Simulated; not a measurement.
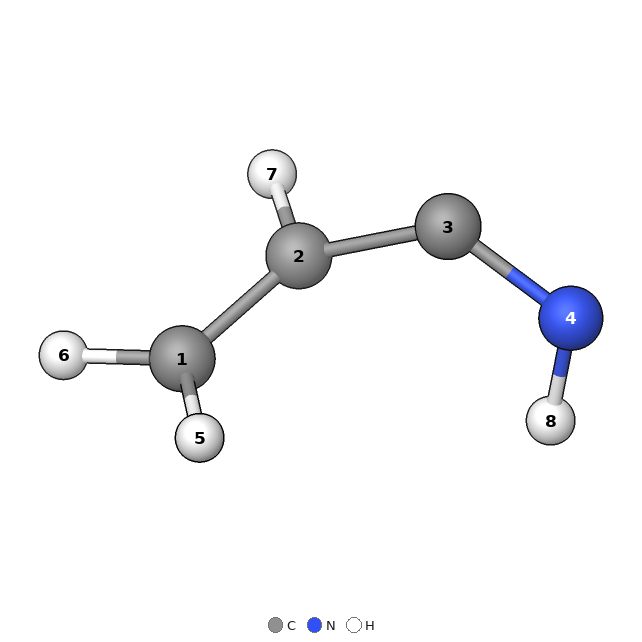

Atoms carry their numbers in the input. The species has charge −1 and is a spin singlet. The computed structure is the end point of a PBE0-D4/def2-TZVPD optimisation. No frequency run is at hand to confirm it as a minimum.

What is the geometry at C1?

C1 has 3 neighbours (C2 at 1.36, H5 at 1.09, H6 at 1.09 Å); the arrangement is trigonal planar.

Describe the coordination of atom 4.

N4 has 2 neighbours (C3 at 1.28, H8 at 1.05 Å); the arrangement is bent.

What is the geometry at C2?

C2 has 3 neighbours (C1 at 1.36, C3 at 1.43, H7 at 1.09 Å); the arrangement is trigonal planar.

Describe the coordination of atom 3.

C3 has 2 neighbours (C2 at 1.43, N4 at 1.28 Å); the arrangement is bent.

What is the dihedral angle C1–C2–C3–N4?

73° in size, that is gauche.

Cost: the PBE0-D4/def2-TZVPD relaxation behind this (8 atoms in its input) took 55 s of wall time on 2 threads of Arm Neoverse V2. The host was shared, and the program was a development build.
